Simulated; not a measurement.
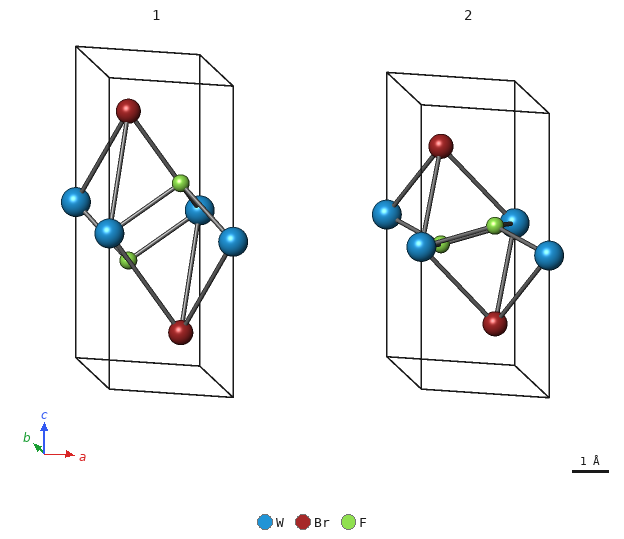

Two geometries of crystalline WBr₂F₂ (a generated structure, set up in P-3m1) (coarse preliminary run), drawn at one scale. One is the start of a relaxation, the other its converged end. Style: ball-and-stick. Shown: the cell of the calculation, slightly off an axis.

Level of theory: DFT PBE, scalar-relativistic, plane waves, PAW. Set-up: plane-wave cutoff 420 eV; k-point mesh 6 × 6 × 2; occupations gaussian; smearing width 0.1 eV; collinear spin; cell and atoms relaxed; force threshold 0.04 eV/Å; at most 70 steps.

Which of the two is the end point?

Answer. Structure 2 is the relaxed one. After 6 accepted moves (7 points after the start) the energy has fallen by 708 meV per atom. Largest force component: 3.7 eV/Å at the start, 0.037 eV/Å at the end. The pressure goes from −4.67 to 0.06 GPa. At 1 point the geometry stayed and the basis and grid were re-selected for the new cell (energy shift of 0.6 meV per atom at most each time). The largest moves relative to the cell, 0.73 Å, are those of F atoms. By element the largest moves are F 0.73 Å, Br 0.38 Å. W stays in place. The drawn cell changes as follows: a = b 3.593 → 3.709 Å (+3.2 %), c 9.032 → 8.248 Å (−8.7 %); the volume changes by −2.7 %. Some distances before and after: Br–W 3.664 → 3.199 Å, F–W 2.455 → 2.192 Å. Bond angles that change, for instance: F–W–F 85.9° → 64.4°, W–F–W 94.1° → 115.6°, F–W–F 94.1° → 115.6°. The space group stays P-3m1 (No. 164). The run may lie on a higher electronic state than the lowest, so the end point isn't shown to be the ground-state structure.

The PBE cell relaxation behind this (5 atoms in its input) took 94 s on one thread of AMD EPYC 7R43 (Zen 3), with a peak memory of 0.54 GiB. Command: `dft run input.yaml --threads 1 --pin off --max-ram 2560MiB --backend cpu --events-out ev --progress --plain --runs-dir out`. The host was shared with other jobs. The program was a development build.
